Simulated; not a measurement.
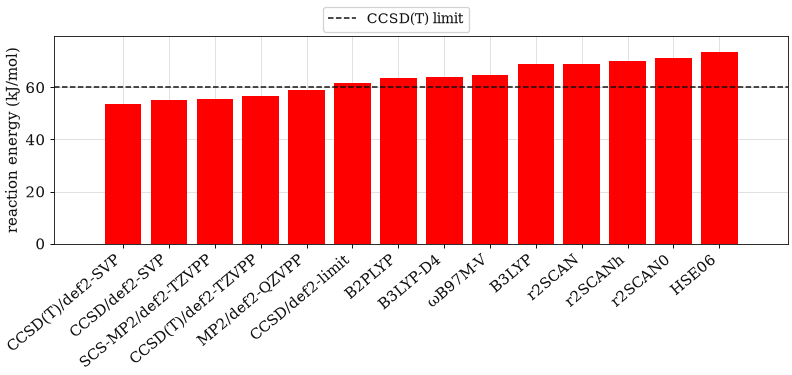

Electronic reaction energy of GaH₃Se ([GaH2][SeH]) + CH₄BNS (NB1CS1) → CH₅BGaNS ([GaH2][NH]B1CS1) + H₂Se ([SeH2]) (SMILES in brackets) at several levels (functionals in def2-TZVPP unless a basis is named), isolated molecules at PBE0-D4 triple-zeta geometries, minima by their frequencies, no zero-point or thermal terms. The line is frozen-core CCSD(T) at the basis limit (MP2 extrapolated from triple and quadruple zeta, plus CCSD(T) less MP2 in a smaller set). B2PLYP holds a correlation term that converges slowly with the basis, so part of the distance to the limit is basis error. No dispersion term is added to B2PLYP, B3LYP, r2SCAN, r2SCANh, r2SCAN0 and HSE06. The distance of CCSD(T)/def2-SVP, CCSD/def2-SVP, SCS-MP2/def2-TZVPP, CCSD(T)/def2-TZVPP and MP2/def2-QZVPP to the limit includes basis error.

What do zero-point energy and temperature add?

Answer. Zero-point change −12.1 kJ/mol; at 298.15 K and 1 bar the CCSD(T) limit plus thermal terms gives an enthalpy of reaction of 50.5 and a free energy of 52.9 kJ/mol (harmonic PBE0-D4 modes, ideal gas).

What range do the values span, the line included?

Answer. From 53.7 kJ/mol (CCSD(T)/def2-SVP) to 73.7 kJ/mol (HSE06).

Known limits of this run: no scalar relativity up to krypton; outer-core shells are correlated without core-valence functions, which makes the correlated values less sure; one conformer of each flexible molecule.
